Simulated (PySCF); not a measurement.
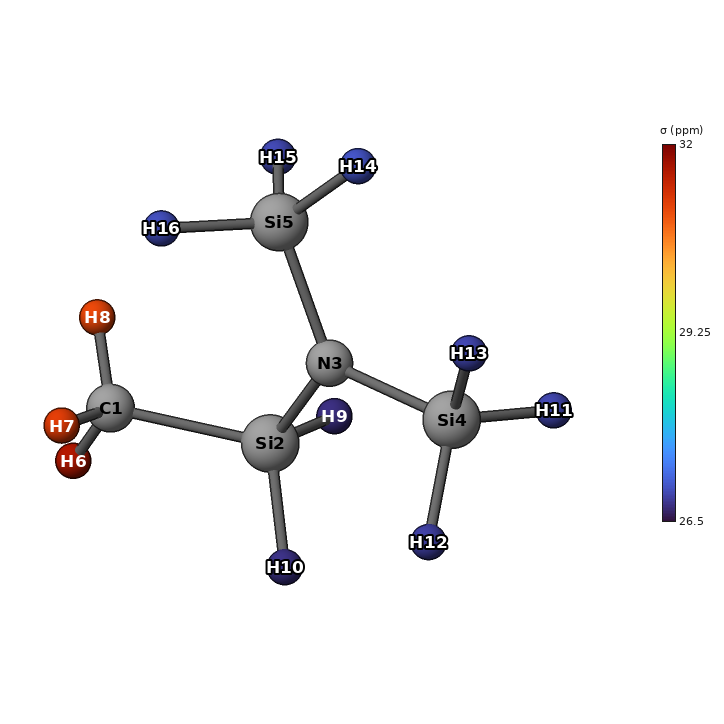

Atoms are coloured by their isotropic NMR shieldings (H only, the others grey). Geometry: an end point of a reaction path computed with GFN2-xTB. Properties computed with GIAO PBE0/pcSseg-1 NMR shielding, non-relativistic, gas phase (PySCF 2.14.0).

### Which H atom is the most shielded (lowest chemical shift)?

H6 (31.63 ppm).

### Which H atom is the least shielded (highest chemical shift)?

H9 (26.73 ppm).

### How wide is the range of H shifts?

4.90 ppm.

Give the isotropic NMR shieldings of the H atoms atom by atom.

```csv
atom,σ (ppm)
H6,31.63
H7,31.18
H8,31.06
H9,26.73
H10,26.75
H11,26.89
H12,26.85
H13,26.90
H14,26.99
H15,26.92
H16,26.97
```

Cost: the PBE0/pcSseg-1 NMR shielding run behind this (16 atoms in its input) needed 69 s of wall time on one thread (processor not recorded).
